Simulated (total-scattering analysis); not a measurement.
# Liquid C: neighbours and angles

The sample is liquid C at 6250 K, 64 atoms in a periodic box. The method: ab initio molecular dynamics, DFT, PBE, plane waves, PAW, Langevin thermostat, no spin, fixed volume, run in the unnamed code. The density is 2.00 g/cm³, the mean pressure 7.0 GPa. All curves are averages over 0.6 ps. Such a short run of a small cell gives bond lengths well, but not slow rearrangements or the number of rare bonds. It starts from the last frame of a classical run.

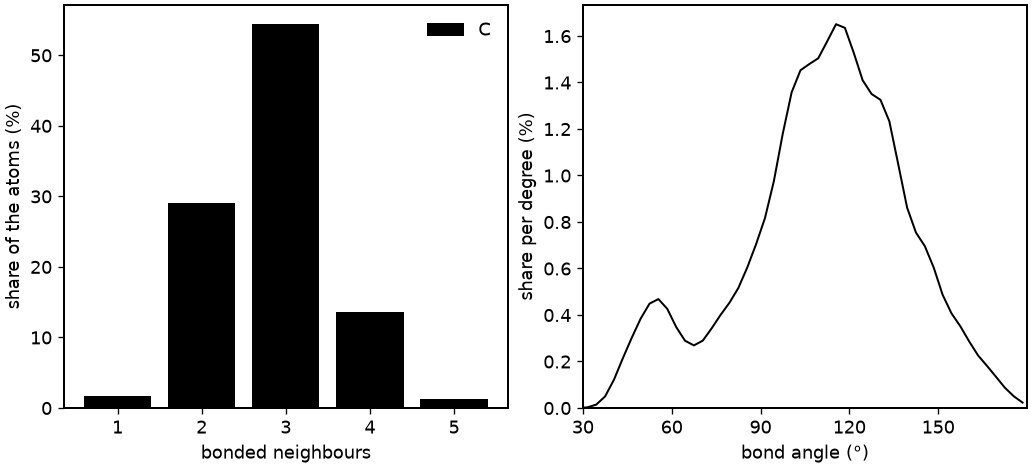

Two atoms count as bonded up to 2.00 Å for C–C, the first minimum of their pair function. 54 % of the C atoms have three neighbours (2.83 on average). The angles between two bonds at an atom cluster around 55° and 117°. An angle near 60° belongs to three atoms that are all neighbours of one another, as in dense packings.

Values given without a source come from calculations.

Run time: 55 min on 4 threads of Arm Neoverse V1, shared host (unnamed code, dynamics stopped short of 1266 steps, PBE, C, 64 atoms, k-mesh 1×1×1, cutoff 420 eV).
